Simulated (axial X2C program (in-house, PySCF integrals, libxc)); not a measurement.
Relativistic diatomic calculation, with input and output: RgC

RgC. The reference is closed-shell RgC⁺; the roots are the vertical energy changes on adding an electron to it, which gives states of RgC. The distance is the PBE0 minimum at charge 0. Computed at this level: EOM-EA-CCSD, two-component X2C with atomic mean-field Coulomb and Gaunt terms, Rg dyall-acv3z, C dyall-av3z (cores contracted) (axial X2C program (in-house, PySCF integrals, libxc)).

## The input
```
{"zs": [111, 6], "q": 0, "bas": ["dyall-acv3z", "dyall-av3z"], "r0": 1.83, "eom": "ea", "thr": -2.0, "nmax": 92, "grid": [1, 0.96, 1.045, 0.92, 1.09, 1.15]}
```

The line is the task of a batch: nuclear charges, charge, bases, a first guess of the distance and further settings. This report covers the levels named above. The log is that of the reference distance 1.762 Å.

Hardware: 1 thread of Arm Neoverse N1, 16 GiB of memory available, shared host.

The run was one of a batch that the task file lists, launched with:
```bash
python <driver script> task.json out
```

## The program's output
```
two-component X2C + atomic mean field  HF
basis functions 281  fitting functions 1282  grid points 5075
iter        total energy     max residual
   1     -46124.534091471     2.67e+00
   2     -46124.588800353     1.54e-02
   3     -46124.591109589     7.95e-03
   4     -46124.592157376     6.94e-03
   5     -46124.593224904     2.39e-03
   6     -46124.593567953     1.33e-03
   7     -46124.593828853     4.55e-04
   8     -46124.593852632     3.38e-04
   9     -46124.593859446     1.44e-04
  10     -46124.593861672     9.23e-05
  11     -46124.593862856     4.04e-05
  12     -46124.593863199     1.34e-05
  13     -46124.593863246     6.47e-06
  14     -46124.593863258     2.28e-06
  15     -46124.593863259     5.41e-07
converged
one-electron -62313.49658544  Coulomb 16747.04482338  exact exchange -697.80426682  xc functional 0.00000000  nuclear repulsion 200.01817393  atomic mean-field constant -60.35600831
correlated 14  virtual 342  natural virtual 92  E(MP2) -0.543794439  MP2 remainder -0.081298455
iter   CCSD correlation   residual
   1     -0.399342344   2.88e-01
   2     -0.426654375   1.55e-01
   3     -0.434306979   4.84e-02
   4     -0.435512521   2.40e-02
   5     -0.436008114   1.17e-02
   6     -0.436187858   5.56e-03
   7     -0.436193734   2.85e-03
   8     -0.436220449   1.52e-03
   9     -0.436233999   9.17e-04
  10     -0.436235142   4.46e-04
  11     -0.436226028   1.68e-04
  12     -0.436228255   7.91e-05
  13     -0.436226346   4.12e-05
  14     -0.436226621   1.96e-05
  15     -0.436226791   1.03e-05
  16     -0.436226768   5.18e-06
  17     -0.436226718   2.41e-06
  18     -0.436226699   1.39e-06
(T) -0.02348474968378066  T1 0.0614  D1 0.1290  max T2 0.070
EOM-EA-CCSD roots
2*Omega      energy/Eh   energy/eV  one-particle weight
    1      -0.31683586     -8.6215      0.951
    1      -0.23516112     -6.3991      0.947
    1      -0.13641018     -3.7119      0.944
    1      -0.10021310     -2.7269      0.012
    1      -0.09430900     -2.5663      0.982
    3      -0.27254297     -7.4163      0.941
    3      -0.11569230     -3.1481      0.949
    3      -0.08067742     -2.1953      0.011
    3      -0.06666574     -1.8141      0.009
    5      -0.10692369     -2.9095      0.000
    5      -0.05144389     -1.3999      0.001
    7      -0.05233934     -1.4242      0.000
```

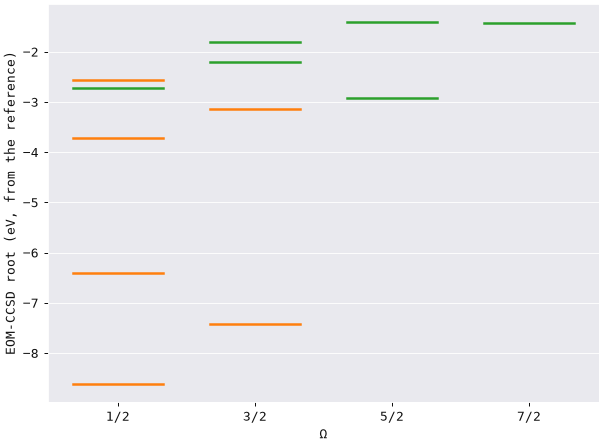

EOM-CCSD roots by Ω at 1.76 Å; roots whose one-particle weight is under 0.8 have the second colour. The lowest has Ω = 1/2 and lies at −8.622 eV, with one-particle weight 0.95. 6 of the 12 roots are less well described at this level.

## Summary

| quantity | value |
| --- | --- |
| outcome | converged |
| HF energy of the reference RgC⁺ | −46124.59386 hartree |
| MP2 energy of the reference RgC⁺ | −46125.13766 hartree |
| CCSD energy of the reference RgC⁺ (with the MP2 share of the virtual spinors left out of the coupled-cluster step) | −46125.11139 hartree |
| CCSD(T) energy of the reference RgC⁺ | −46125.13487 hartree |
| T1 diagnostic (spinor form; for a closed shell √2 times the usual value) | 0.061 |
| wall time | 40 s |
| peak memory | 0.98 GiB |
